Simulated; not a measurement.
## GeH3F: molecular dynamics (part 1 of 3)

- system: GeH3F
- method: RKS r2SCAN-D4/def2-SVP

It belongs to a series of runs on one base structure; here: dynamics from the highest image of the converged band. Figures and captions count atoms from 1; the log counts them from 0 in places.

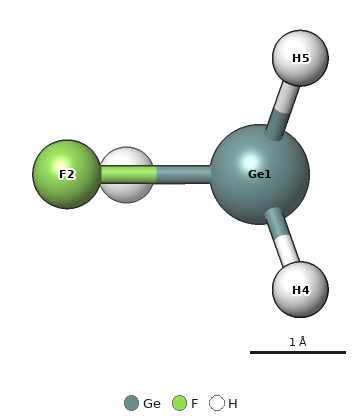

The structure as given in the input (ball-and-stick view, seen at a tilt; atoms are numbered from 1 in the order of the input). Sticks mark near contacts. Bond lengths as drawn: F–Ge 2.04 Å and Ge–H 1.55 to 1.64 Å.

### Input file
```yaml
crystal:
  periodic: [false, false, false]
  atoms:
    - { symbol: Ge, position_ang: [0.207384, 0.0, -0.369356] }
    - { symbol: F, position_ang: [0.982034, 0.0, 1.516518] }
    - { symbol: H, position_ang: [1.634174, 0.0, 0.444006] }
    - { symbol: H, position_ang: [-0.753797, 1.217909, -0.330034] }
    - { symbol: H, position_ang: [-0.753797, -1.217909, -0.330034] }
basis:
  gaussian: { orbitals: def2-SVP }
hamiltonian:
  xc: r2scan
  dispersion: d4
md:
  timestep: 0.5
  n_steps: 200
  ensemble: nve
  temperature: 100.0
  initial_velocities: maxwell_boltzmann
  seed: 10822
```

Launched with:
```bash
dft run input.yaml --threads 1 --pin off --max-ram 2048MiB --backend cpu --events-out ev --progress --plain --runs-dir out
```

### Output
```
Engine: dft, x86_64-unknown-linux-gnu
Functional definition: r2SCAN
  parameter k0 = 0.174
  parameter k1 = 0.065
  parameter a1 = 4.9479
  exchange = r2scan_x(k0 = k0, k1 = k1, a1 = a1)
  correlation = r2scan_c
673 factors; their error is unknown
mean field evaluation 1: about -59269.5646 eV, gradient 3.3e1 eV
mean field evaluation 2: about -59252.5798 eV, gradient 1.0e2 eV
mean field evaluation 4: about -59271.2304 eV, gradient 5.3e0 eV
mean field evaluation 8: about -59271.2926 eV, gradient 2.9e-2 eV
mean field evaluation 16: about -59271.2475 eV, gradient 2.3e-5 eV
mean field -59271.24745610 eV, -2178.1781685172 hartree, gradient 2.3e-5 eV, S^2 0.000000; 0 other end points of the search recorded, 0 dependent functions left out
the calculation of the forces begins
reference -59271.24746378 eV, -2178.1781687996 hartree; 22, 22 occupied and 39, 39 virtual orbitals, 673 factors
md step     0: t =     0.00 fs  T =   100.0 K  F+E_penalty+E_count = -59271.25787656 eV  E_kin = 0.038778 eV  conserved = -59271.21909856 eV  (27 SCF iters)
these checks for a lower state are left out or cut short: starts, cluster_reference, orbital_swaps, neighbouring_geometries, increment
673 factors; their error is unknown
mean field -59271.24718085 eV, -2178.1781584021 hartree, gradient 1.3e-5 eV, S^2 0.000000; 0 other end points of the search recorded, 0 dependent functions left out
the calculation of the forces begins
reference -59271.24718854 eV, -2178.1781586845 hartree; 22, 22 occupied and 39, 39 virtual orbitals, 673 factors
md step     1: t =     0.50 fs  T =    99.3 K  F+E_penalty+E_count = -59271.25759895 eV  E_kin = 0.038504 eV  conserved = -59271.21909471 eV  (29 SCF iters)
[... from here on the SCF iterations and repeated set-up lines of each step are left out, up to the last step ...]
md step     2: t =     1.00 fs  T =    97.6 K  F+E_penalty+E_count = -59271.25694072 eV  E_kin = 0.037854 eV  conserved = -59271.21908647 eV  (29 SCF iters)
md step     3: t =     1.50 fs  T =    95.3 K  F+E_penalty+E_count = -59271.25603148 eV  E_kin = 0.036957 eV  conserved = -59271.21907466 eV  (29 SCF iters)
md step     4: t =     2.00 fs  T =    92.8 K  F+E_penalty+E_count = -59271.25505604 eV  E_kin = 0.035995 eV  conserved = -59271.21906062 eV  (29 SCF iters)
md step     5: t =     2.50 fs  T =    90.7 K  F+E_penalty+E_count = -59271.25423237 eV  E_kin = 0.035186 eV  conserved = -59271.21904625 eV  (29 SCF iters)
md step     6: t =     3.00 fs  T =    89.6 K  F+E_penalty+E_count = -59271.25378778 eV  E_kin = 0.034755 eV  conserved = -59271.21903255 eV  (29 SCF iters)
md step     7: t =     3.50 fs  T =    90.1 K  F+E_penalty+E_count = -59271.25394001 eV  E_kin = 0.034920 eV  conserved = -59271.21902039 eV  (29 SCF iters)
md step     8: t =     4.00 fs  T =    92.5 K  F+E_penalty+E_count = -59271.25488240 eV  E_kin = 0.035872 eV  conserved = -59271.21901034 eV  (29 SCF iters)
md step     9: t =     4.50 fs  T =    97.4 K  F+E_penalty+E_count = -59271.25677572 eV  E_kin = 0.037773 eV  conserved = -59271.21900227 eV  (29 SCF iters)
md step    10: t =     5.00 fs  T =   105.1 K  F+E_penalty+E_count = -59271.25974850 eV  E_kin = 0.040753 eV  conserved = -59271.21899585 eV  (29 SCF iters)
md step    11: t =     5.50 fs  T =   115.8 K  F+E_penalty+E_count = -59271.26390468 eV  E_kin = 0.044915 eV  conserved = -59271.21899002 eV  (29 SCF iters)
md step    12: t =     6.00 fs  T =   129.9 K  F+E_penalty+E_count = -59271.26934014 eV  E_kin = 0.050357 eV  conserved = -59271.21898332 eV  (29 SCF iters)
md step    13: t =     6.50 fs  T =   147.5 K  F+E_penalty+E_count = -59271.27616640 eV  E_kin = 0.057192 eV  conserved = -59271.21897394 eV  (29 SCF iters)
md step    14: t =     7.00 fs  T =   169.1 K  F+E_penalty+E_count = -59271.28453915 eV  E_kin = 0.065580 eV  conserved = -59271.21895871 eV  (29 SCF iters)
md step    15: t =     7.50 fs  T =   195.4 K  F+E_penalty+E_count = -59271.29469612 eV  E_kin = 0.075759 eV  conserved = -59271.21893759 eV  (28 SCF iters)
md step    16: t =     8.00 fs  T =   227.1 K  F+E_penalty+E_count = -59271.30698553 eV  E_kin = 0.088077 eV  conserved = -59271.21890804 eV  (28 SCF iters)
md step    17: t =     8.50 fs  T =   265.7 K  F+E_penalty+E_count = -59271.32189973 eV  E_kin = 0.103031 eV  conserved = -59271.21886839 eV  (28 SCF iters)
md step    18: t =     9.00 fs  T =   312.8 K  F+E_penalty+E_count = -59271.34009751 eV  E_kin = 0.121279 eV  conserved = -59271.21881836 eV  (26 SCF iters)
md step    19: t =     9.50 fs  T =   370.5 K  F+E_penalty+E_count = -59271.36241254 eV  E_kin = 0.143654 eV  conserved = -59271.21875825 eV  (28 SCF iters)
md step    20: t =    10.00 fs  T =   441.4 K  F+E_penalty+E_count = -59271.38984818 eV  E_kin = 0.171158 eV  conserved = -59271.21869023 eV  (29 SCF iters)
md step    21: t =    10.50 fs  T =   528.5 K  F+E_penalty+E_count = -59271.42354817 eV  E_kin = 0.204930 eV  conserved = -59271.21861799 eV  (28 SCF iters)
md step    22: t =    11.00 fs  T =   634.9 K  F+E_penalty+E_count = -59271.46474705 eV  E_kin = 0.246202 eV  conserved = -59271.21854485 eV  (28 SCF iters)
md step    23: t =    11.50 fs  T =   763.9 K  F+E_penalty+E_count = -59271.51471456 eV  E_kin = 0.296238 eV  conserved = -59271.21847634 eV  (27 SCF iters)
md step    24: t =    12.00 fs  T =   918.7 K  F+E_penalty+E_count = -59271.57467866 eV  E_kin = 0.356260 eV  conserved = -59271.21841869 eV  (28 SCF iters)
md step    25: t =    12.50 fs  T =  1102.1 K  F+E_penalty+E_count = -59271.64573543 eV  E_kin = 0.427357 eV  conserved = -59271.21837867 eV  (25 SCF iters)
md step    26: t =    13.00 fs  T =  1316.2 K  F+E_penalty+E_count = -59271.72875788 eV  E_kin = 0.510397 eV  conserved = -59271.21836126 eV  (25 SCF iters)
md step    27: t =    13.50 fs  T =  1562.6 K  F+E_penalty+E_count = -59271.82430416 eV  E_kin = 0.605927 eV  conserved = -59271.21837682 eV  (25 SCF iters)
md step    28: t =    14.00 fs  T =  1841.4 K  F+E_penalty+E_count = -59271.93250492 eV  E_kin = 0.714073 eV  conserved = -59271.21843143 eV  (25 SCF iters, 3 dispersion substeps)
md step    29: t =    14.50 fs  T =  2151.8 K  F+E_penalty+E_count = -59272.05294774 eV  E_kin = 0.834413 eV  conserved = -59271.21853520 eV  (25 SCF iters, 3 dispersion substeps)
md step    30: t =    15.00 fs  T =  2490.7 K  F+E_penalty+E_count = -59272.18454335 eV  E_kin = 0.965844 eV  conserved = -59271.21869967 eV  (24 SCF iters, 3 dispersion substeps)
md step    31: t =    15.50 fs  T =  2853.4 K  F+E_penalty+E_count = -59272.32540239 eV  E_kin = 1.106473 eV  conserved = -59271.21892922 eV  (24 SCF iters, 3 dispersion substeps)
md step    32: t =    16.00 fs  T =  3232.5 K  F+E_penalty+E_count = -59272.47273898 eV  E_kin = 1.253514 eV  conserved = -59271.21922528 eV  (24 SCF iters, 3 dispersion substeps)
md step    33: t =    16.50 fs  T =  3618.8 K  F+E_penalty+E_count = -59272.62287394 eV  E_kin = 1.403299 eV  conserved = -59271.21957451 eV  (27 SCF iters, 3 dispersion substeps)
md step    34: t =    17.00 fs  T =  4000.9 K  F+E_penalty+E_count = -59272.77142612 eV  E_kin = 1.551475 eV  conserved = -59271.21995107 eV  (24 SCF iters, 3 dispersion substeps)
md step    35: t =    17.50 fs  T =  4366.7 K  F+E_penalty+E_count = -59272.91363368 eV  E_kin = 1.693302 eV  conserved = -59271.22033190 eV  (24 SCF iters, 3 dispersion substeps)
md step    36: t =    18.00 fs  T =  4703.8 K  F+E_penalty+E_count = -59273.04471493 eV  E_kin = 1.824033 eV  conserved = -59271.22068173 eV  (24 SCF iters, 3 dispersion substeps)
md step    37: t =    18.50 fs  T =  5001.3 K  F+E_penalty+E_count = -59273.16035335 eV  E_kin = 1.939390 eV  conserved = -59271.22096352 eV  (24 SCF iters, 3 dispersion substeps)
md step    38: t =    19.00 fs  T =  5250.3 K  F+E_penalty+E_count = -59273.25714529 eV  E_kin = 2.035974 eV  conserved = -59271.22117103 eV  (24 SCF iters, 3 dispersion substeps)
md step    39: t =    19.50 fs  T =  5445.0 K  F+E_penalty+E_count = -59273.33275525 eV  E_kin = 2.111458 eV  conserved = -59271.22129743 eV  (25 SCF iters, 3 dispersion substeps)
md step    40: t =    20.00 fs  T =  5582.3 K  F+E_penalty+E_count = -59273.38601526 eV  E_kin = 2.164691 eV  conserved = -59271.22132436 eV  (23 SCF iters, 3 dispersion substeps)
md step    41: t =    20.50 fs  T =  5662.4 K  F+E_penalty+E_count = -59273.41702894 eV  E_kin = 2.195751 eV  conserved = -59271.22127795 eV  (24 SCF iters, 3 dispersion substeps)
md step    42: t =    21.00 fs  T =  5688.1 K  F+E_penalty+E_count = -59273.42690242 eV  E_kin = 2.205724 eV  conserved = -59271.22117833 eV  (24 SCF iters, 3 dispersion substeps)
md step    43: t =    21.50 fs  T =  5664.1 K  F+E_penalty+E_count = -59273.41744428 eV  E_kin = 2.196407 eV  conserved = -59271.22103719 eV  (25 SCF iters, 3 dispersion substeps)
md step    44: t =    22.00 fs  T =  5596.2 K  F+E_penalty+E_count = -59273.39096985 eV  E_kin = 2.170098 eV  conserved = -59271.22087232 eV  (25 SCF iters, 3 dispersion substeps)
md step    45: t =    22.50 fs  T =  5491.1 K  F+E_penalty+E_count = -59273.35005768 eV  E_kin = 2.129357 eV  conserved = -59271.22070055 eV  (25 SCF iters, 3 dispersion substeps)
md step    46: t =    23.00 fs  T =  5355.6 K  F+E_penalty+E_count = -59273.29731691 eV  E_kin = 2.076783 eV  conserved = -59271.22053373 eV  (25 SCF iters, 3 dispersion substeps)
md step    47: t =    23.50 fs  T =  5195.9 K  F+E_penalty+E_count = -59273.23523472 eV  E_kin = 2.014857 eV  conserved = -59271.22037735 eV  (25 SCF iters, 3 dispersion substeps)
md step    48: t =    24.00 fs  T =  5018.0 K  F+E_penalty+E_count = -59273.16610020 eV  E_kin = 1.945865 eV  conserved = -59271.22023535 eV  (25 SCF iters, 3 dispersion substeps)
md step    49: t =    24.50 fs  T =  4827.1 K  F+E_penalty+E_count = -59273.09195941 eV  E_kin = 1.871849 eV  conserved = -59271.22011049 eV  (25 SCF iters, 3 dispersion substeps)
md step    50: t =    25.00 fs  T =  4627.9 K  F+E_penalty+E_count = -59273.01459018 eV  E_kin = 1.794588 eV  conserved = -59271.22000243 eV  (25 SCF iters, 3 dispersion substeps)
md step    51: t =    25.50 fs  T =  4424.2 K  F+E_penalty+E_count = -59272.93551062 eV  E_kin = 1.715600 eV  conserved = -59271.21991100 eV  (24 SCF iters, 3 dispersion substeps)
md step    52: t =    26.00 fs  T =  4219.3 K  F+E_penalty+E_count = -59272.85598981 eV  E_kin = 1.636154 eV  conserved = -59271.21983583 eV  (25 SCF iters, 3 dispersion substeps)
md step    53: t =    26.50 fs  T =  4015.9 K  F+E_penalty+E_count = -59272.77706058 eV  E_kin = 1.557285 eV  conserved = -59271.21977557 eV  (25 SCF iters, 3 dispersion substeps)
md step    54: t =    27.00 fs  T =  3816.1 K  F+E_penalty+E_count = -59272.69954343 eV  E_kin = 1.479814 eV  conserved = -59271.21972939 eV  (25 SCF iters, 3 dispersion substeps)
md step    55: t =    27.50 fs  T =  3621.6 K  F+E_penalty+E_count = -59272.62406953 eV  E_kin = 1.404376 eV  conserved = -59271.21969397 eV  (25 SCF iters, 3 dispersion substeps)
md step    56: t =    28.00 fs  T =  3433.5 K  F+E_penalty+E_count = -59272.55111480 eV  E_kin = 1.331446 eV  conserved = -59271.21966929 eV  (27 SCF iters, 3 dispersion substeps)
md step    57: t =    28.50 fs  T =  3252.8 K  F+E_penalty+E_count = -59272.48101581 eV  E_kin = 1.261364 eV  conserved = -59271.21965180 eV  (27 SCF iters, 3 dispersion substeps)
md step    58: t =    29.00 fs  T =  3080.0 K  F+E_penalty+E_count = -59272.41401550 eV  E_kin = 1.194376 eV  conserved = -59271.21963992 eV  (27 SCF iters, 3 dispersion substeps)
md step    59: t =    29.50 fs  T =  2915.7 K  F+E_penalty+E_count = -59272.35029597 eV  E_kin = 1.130664 eV  conserved = -59271.21963232 eV  (25 SCF iters, 3 dispersion substeps)
md step    60: t =    30.00 fs  T =  2760.3 K  F+E_penalty+E_count = -59272.29000269 eV  E_kin = 1.070377 eV  conserved = -59271.21962592 eV  (25 SCF iters, 3 dispersion substeps)
md step    61: t =    30.50 fs  T =  2614.0 K  F+E_penalty+E_count = -59272.23327996 eV  E_kin = 1.013658 eV  conserved = -59271.21962169 eV  (25 SCF iters, 3 dispersion substeps)
md step    62: t =    31.00 fs  T =  2477.3 K  F+E_penalty+E_count = -59272.18026696 eV  E_kin = 0.960645 eV  conserved = -59271.21962199 eV  (25 SCF iters, 3 dispersion substeps)
md step    63: t =    31.50 fs  T =  2350.4 K  F+E_penalty+E_count = -59272.13106517 eV  E_kin = 0.911434 eV  conserved = -59271.21963143 eV  (25 SCF iters, 3 dispersion substeps)
md step    64: t =    32.00 fs  T =  2233.3 K  F+E_penalty+E_count = -59272.08568803 eV  E_kin = 0.866035 eV  conserved = -59271.21965350 eV  (25 SCF iters, 3 dispersion substeps)
md step    65: t =    32.50 fs  T =  2125.8 K  F+E_penalty+E_count = -59272.04402804 eV  E_kin = 0.824339 eV  conserved = -59271.21968865 eV  (25 SCF iters, 3 dispersion substeps)
md step    66: t =    33.00 fs  T =  2027.3 K  F+E_penalty+E_count = -59272.00587492 eV  E_kin = 0.786145 eV  conserved = -59271.21972980 eV  (25 SCF iters, 3 dispersion substeps)
md step    67: t =    33.50 fs  T =  1937.4 K  F+E_penalty+E_count = -59271.97104430 eV  E_kin = 0.751283 eV  conserved = -59271.21976091 eV  (25 SCF iters, 3 dispersion substeps)
md step    68: t =    34.00 fs  T =  1856.5 K  F+E_penalty+E_count = -59271.93964936 eV  E_kin = 0.719896 eV  conserved = -59271.21975319 eV  (25 SCF iters, 3 dispersion substeps)
md step    69: t =    34.50 fs  T =  1786.7 K  F+E_penalty+E_count = -59271.91252357 eV  E_kin = 0.692851 eV  conserved = -59271.21967229 eV  (25 SCF iters, 3 dispersion substeps)
md step    70: t =    35.00 fs  T =  1733.4 K  F+E_penalty+E_count = -59271.89168926 eV  E_kin = 0.672194 eV  conserved = -59271.21949492 eV  (24 SCF iters, 3 dispersion substeps)
md step    71: t =    35.50 fs  T =  1705.6 K  F+E_penalty+E_count = -59271.88063014 eV  E_kin = 0.661401 eV  conserved = -59271.21922929 eV  (25 SCF iters, 3 dispersion substeps)
md step    72: t =    36.00 fs  T =  1715.2 K  F+E_penalty+E_count = -59271.88405232 eV  E_kin = 0.665116 eV  conserved = -59271.21893614 eV  (25 SCF iters, 3 dispersion substeps)
md step    73: t =    36.50 fs  T =  1774.6 K  F+E_penalty+E_count = -59271.90686609 eV  E_kin = 0.688142 eV  conserved = -59271.21872443 eV  (25 SCF iters, 3 dispersion substeps)
md step    74: t =    37.00 fs  T =  1892.2 K  F+E_penalty+E_count = -59271.95248408 eV  E_kin = 0.733768 eV  conserved = -59271.21871605 eV  (24 SCF iters, 3 dispersion substeps)
md step    75: t =    37.50 fs  T =  2068.3 K  F+E_penalty+E_count = -59272.02102325 eV  E_kin = 0.802043 eV  conserved = -59271.21898014 eV  (24 SCF iters, 3 dispersion substeps)
md step    76: t =    38.00 fs  T =  2292.1 K  F+E_penalty+E_count = -59272.10832274 eV  E_kin = 0.888833 eV  conserved = -59271.21948956 eV  (25 SCF iters, 3 dispersion substeps)
md step    77: t =    38.50 fs  T =  2543.4 K  F+E_penalty+E_count = -59272.20641729 eV  E_kin = 0.986293 eV  conserved = -59271.22012425 eV  (24 SCF iters, 3 dispersion substeps)
md step    78: t =    39.00 fs  T =  2797.1 K  F+E_penalty+E_count = -59272.30537554 eV  E_kin = 1.084650 eV  conserved = -59271.22072580 eV  (24 SCF iters, 3 dispersion substeps)
md step    79: t =    39.50 fs  T =  3028.8 K  F+E_penalty+E_count = -59272.39568722 eV  E_kin = 1.174519 eV  conserved = -59271.22116809 eV  (25 SCF iters, 3 dispersion substeps)
md step    80: t =    40.00 fs  T =  3220.5 K  F+E_penalty+E_count = -59272.47021649 eV  E_kin = 1.248826 eV  conserved = -59271.22139014 eV  (25 SCF iters, 3 dispersion substeps)
md step    81: t =    40.50 fs  T =  3362.1 K  F+E_penalty+E_count = -59272.52515960 eV  E_kin = 1.303759 eV  conserved = -59271.22140100 eV  (24 SCF iters, 3 dispersion substeps)
md step    82: t =    41.00 fs  T =  3452.2 K  F+E_penalty+E_count = -59272.55996398 eV  E_kin = 1.338711 eV  conserved = -59271.22125252 eV  (25 SCF iters, 3 dispersion substeps)
md step    83: t =    41.50 fs  T =  3495.7 K  F+E_penalty+E_count = -59272.57657634 eV  E_kin = 1.355563 eV  conserved = -59271.22101379 eV  (25 SCF iters, 3 dispersion substeps)
md step    84: t =    42.00 fs  T =  3501.2 K  F+E_penalty+E_count = -59272.57844196 eV  E_kin = 1.357704 eV  conserved = -59271.22073840 eV  (25 SCF iters, 3 dispersion substeps)
md step    85: t =    42.50 fs  T =  3479.2 K  F+E_penalty+E_count = -59272.56963920 eV  E_kin = 1.349171 eV  conserved = -59271.22046788 eV  (25 SCF iters, 3 dispersion substeps)
md step    86: t =    43.00 fs  T =  3440.1 K  F+E_penalty+E_count = -59272.55423597 eV  E_kin = 1.334009 eV  conserved = -59271.22022734 eV  (25 SCF iters, 3 dispersion substeps)
md step    87: t =    43.50 fs  T =  3393.3 K  F+E_penalty+E_count = -59272.53589931 eV  E_kin = 1.315873 eV  conserved = -59271.22002629 eV  (25 SCF iters, 3 dispersion substeps)
md step    88: t =    44.00 fs  T =  3346.9 K  F+E_penalty+E_count = -59272.51772938 eV  E_kin = 1.297865 eV  conserved = -59271.21986431 eV  (25 SCF iters, 3 dispersion substeps)
md step    89: t =    44.50 fs  T =  3307.3 K  F+E_penalty+E_count = -59272.50224867 eV  E_kin = 1.282511 eV  conserved = -59271.21973762 eV  (25 SCF iters, 3 dispersion substeps)
md step    90: t =    45.00 fs  T =  3279.8 K  F+E_penalty+E_count = -59272.49147723 eV  E_kin = 1.271841 eV  conserved = -59271.21963622 eV  (25 SCF iters, 3 dispersion substeps)
```

The r2SCAN-D4/def2-SVP dynamics run behind this (5 atoms in its input) took 3.7 min on one thread of Intel Xeon 6975P-C (Granite Rapids), with a peak memory of 0.12 GiB. The host was shared, so the time is rough. The program was a development build.
